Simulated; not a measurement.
```csv
atom,x (Å),y (Å),z (Å)
Ga,0.7534,1.5880,-0.5477
Cl,1.6876,3.4239,-1.0809
N,1.5351,-0.0373,-1.0510
C,2.7276,-0.0160,-1.9087
Ga,0.8498,-1.6420,-0.4786
Cl,1.7001,-3.5572,-0.8370
N,-0.7275,-1.5774,0.5781
C,-1.3241,-2.8277,1.0019
Ga,-1.5627,0.0462,1.1003
Cl,-3.2467,-0.0938,2.3905
N,-0.8068,1.6047,0.4896
C,-1.4225,2.8955,0.8234
H,2.4478,-0.0403,-2.9877
H,3.3210,0.9076,-1.7505
H,3.3798,-0.8935,-1.7212
H,-0.5652,-3.6307,1.1155
H,-1.9215,-2.7096,1.9297
H,-2.0372,-3.1948,0.2189
H,-0.6581,3.6933,0.9232
H,-2.0016,2.8381,1.7675
H,-2.1282,3.2232,0.0247
```

Geometry: PBE-D4/def2-SVP.

Theory: UKS PBE0-D4/def2-TZVP.

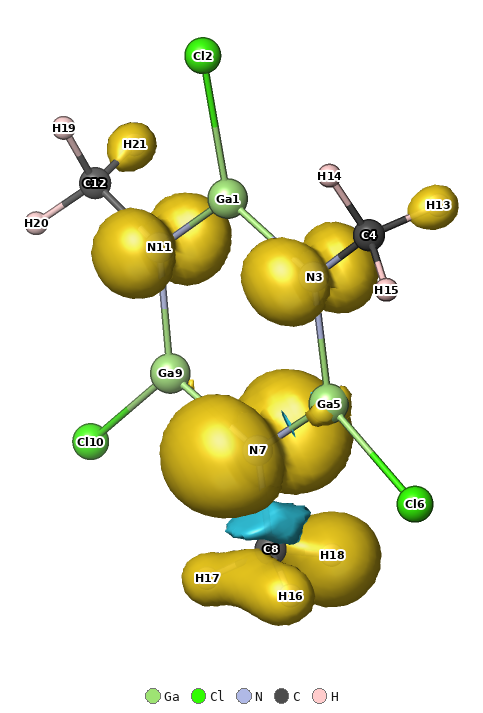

C3H9Cl3Ga3N3 ((ClGaNMe)3 ring) (charge +1, doublet). Isosurfaces of the spin density (α minus β) at +0.015 (yellow) and −0.015 e/Å³ (cyan), seen at an oblique angle.

**Where is the unpaired spin?**

The unpaired spin (1 electron) lies mostly on N7 (about 0.6), N3 (about 0.1) and N11 (about 0.1), in electrons by Hirshfeld's partition.

Run time: the PBE0-D4/def2-TZVP single point behind this (21 atoms in its input) took 9 s of wall time on one NVIDIA H100 GPU, with 2 threads of AMD EPYC 7R13. The host and GPU were shared with other jobs. The program was a development build.
